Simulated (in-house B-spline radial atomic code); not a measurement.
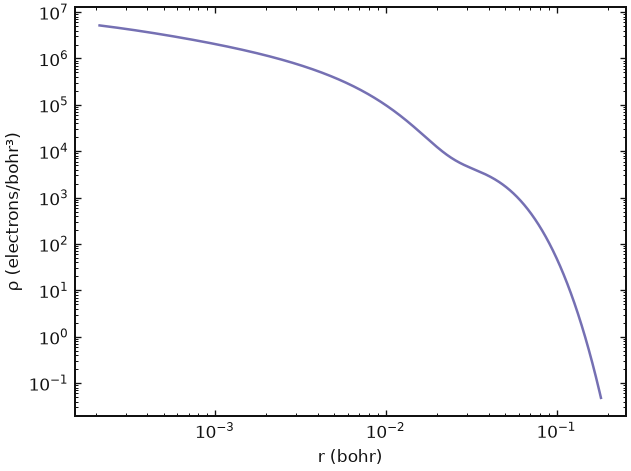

System: the Am⁹⁰⁺ ion, configuration [He] 2s2 2p1 (open shells shared over both j by 2j + 1). All numbers are computed, not measured: Dirac-Hartree-Fock, average of configuration, Fermi nucleus, basis-set limit (an in-house B-spline radial code).

```
Z = 95
electrons = 5.0
configuration = [He] 2s2 2p1
hamiltonian = dirac
method = hf
spin_polarised = False
nucleus = fermi
rms_radius = 5.9048
mass_number = 243
atomic_mass = 243.061379889
speed_of_light = 137.035999084
```

The plot shows the electron density ρ(r) on a logarithmic scale.

Read the plot.

Answer. The density falls from 5.2×10⁶ electrons/bohr³ at the inner end (r = 0.00021 bohr) to 0.001 at r = 0.226 bohr, a common measure of the size of an atom or ion. The steps in the slope mark the shells; the radial density has its minima at 0.027 bohr.

Cost: a run of the calculation behind this took 0.36 s of wall time on one thread (processor not recorded).
